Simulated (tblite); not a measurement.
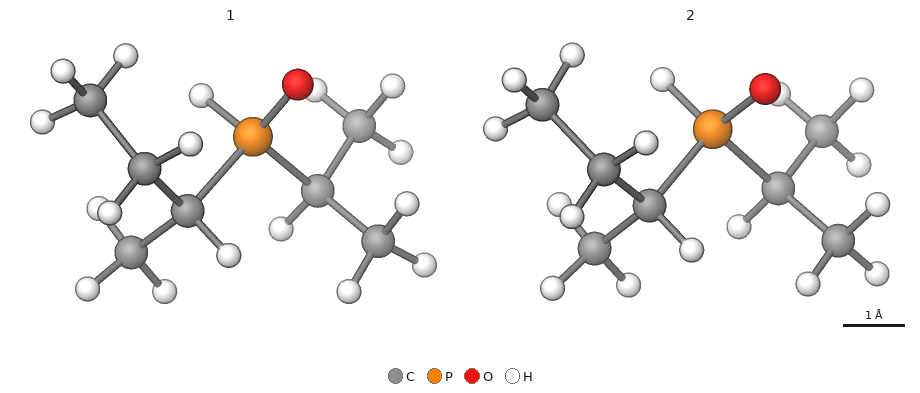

Two geometries of C7H17OP, drawn at one scale. One is the start of a relaxation, the other its converged end. Style: ball-and-stick. Shown at a tilt.

Computed with tblite 0.8.0, GFN2-xTB geometry optimisation, gas phase. 

### Which geometry has the lower energy?

Structure 1 is the relaxed one. Over 77 geometry steps the energy falls by 0.330 eV. An H atom moves most after the best rigid fit: 0.27 Å. By element the largest moves are H 0.27 Å, O 0.17 Å, C 0.16 Å, P 0.13 Å. Near-neighbour distances that change, for instance: O–P 1.514 → 1.464 Å, C–H 1.115 → 1.088 Å, C–C 1.536 → 1.521 Å, C–P 1.838 → 1.850 Å. Among the angles between lasting bonds that change: C–P–H 109.4° → 101.0°, C–P–O 108.4° → 114.4°, O–P–C 107.9° → 113.4°. Cost: 0.76 s on 1 thread of Arm Neoverse V1, with other jobs on the host.
